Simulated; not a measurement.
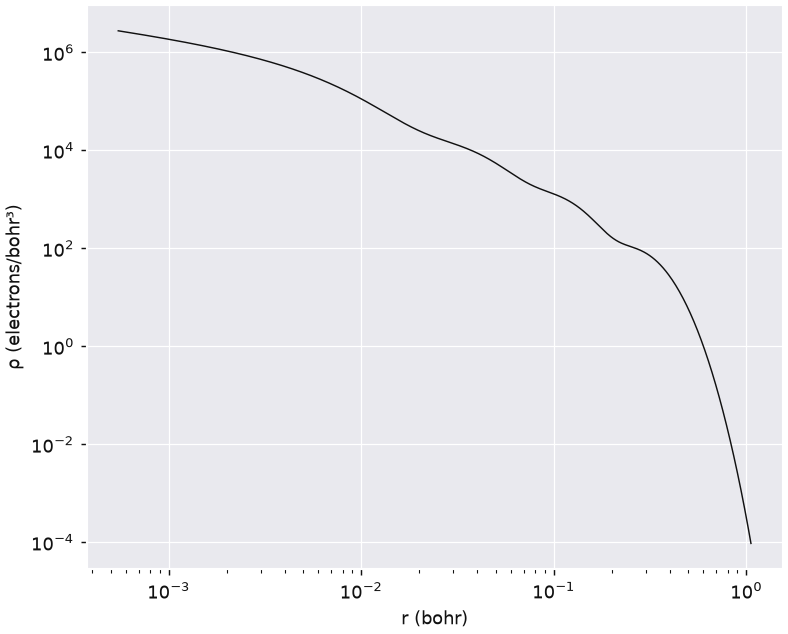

System: the U⁴³⁺ ion, configuration [Kr] 4d10 4f3 (4f5/2: 3). The calculation used the in-house radial solver at this level: Dirac Kohn-Sham, BLYP, spin-unpolarised, spherical densities, point nucleus.

```
Z 92
configuration [Kr] 4d10 4f3
relativity Dirac
functional b88,lyp
spin unpolarised
j_filling energy
nucleus point
c 137.035999084
```

The plot shows the electron density ρ(r) on a logarithmic scale.

> What does the plot show?

The density falls from 2.8×10⁶ electrons/bohr³ at the inner end (r = 0.00055 bohr) to 0.001 at r = 0.947 bohr, a common measure of the size of an atom or ion. The steps in the slope mark the shells; the radial density has its minima at 0.018, 0.075 and 0.22 bohr.

Time and hardware: the run behind this needed 0.11 s on one thread (processor not recorded).
